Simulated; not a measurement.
# AlClH5NO: the cost of one run

Program: an electronic-structure code. Level of theory: RKS PBE/def2-SVP. These are calculated values, not measurements.

**1. Starting point**

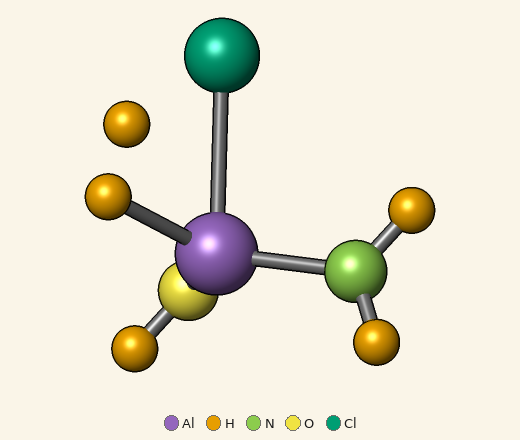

Start, viewed from a chosen angle; aluminium purple, hydrogen amber, nitrogen green, oxygen yellow, chlorine teal.

Structure file:

```xyz
9

Al    0.0000    0.0000    0.0000
H     0.0000    0.0000    1.9100
N     1.6627    0.0000   -0.9600
H     2.1293   -0.9179   -1.2118
H     2.1141    0.9179   -1.2382
O    -1.5415    0.0000   -0.8900
H    -2.0512   -0.8467   -0.6815
Cl    0.1134    2.3983    0.7978
H     0.0464    0.9821    1.9502
```

**2. A restrained relaxation towards end A**

Springs on the bonds that form and break draw the guess towards this end; the thresholds are loose.

File input.yaml:

```yaml
crystal:
  periodic: [false, false, false]
  atoms:
    - { symbol: Al, position_ang: [0.0, 0.0, 0.0] }
    - { symbol: H, position_ang: [0.0, 0.0, 1.91] }
    - { symbol: "N", position_ang: [1.6627, 0.0, -0.96] }
    - { symbol: H, position_ang: [2.1293, -0.9179, -1.2118] }
    - { symbol: H, position_ang: [2.1141, 0.9179, -1.2382] }
    - { symbol: O, position_ang: [-1.5415, 0.0, -0.89] }
    - { symbol: H, position_ang: [-2.0512, -0.8467, -0.6815] }
    - { symbol: Cl, position_ang: [0.1134, 2.3983, 0.7978] }
    - { symbol: H, position_ang: [0.0464, 0.9821, 1.9502] }
basis:
  gaussian: { orbitals: def2-SVP }
hamiltonian:
  xc: pbe
relax:
  f_tol: 0.15
  max_steps: 25
  restrain:
    - { distance: [0, 7], at: 3.43, k: 30.0 }
    - { distance: [8, 1], at: 1.86, k: 30.0 }
    - { distance: [0, 1], at: 1.56, k: 30.0 }
    - { distance: [8, 7], at: 1.37, k: 30.0 }
```

The run is started by

```sh
> dft run input.yaml --threads 2 --pin off --max-ram 3072MiB --backend cpu --events-out ev --progress --plain --runs-dir out
```

**Question.** How long does this run take on 2 threads of Arm Neoverse V2, shared host, and how much memory does it need?

About 21 s, with a peak of 0.15 GiB.
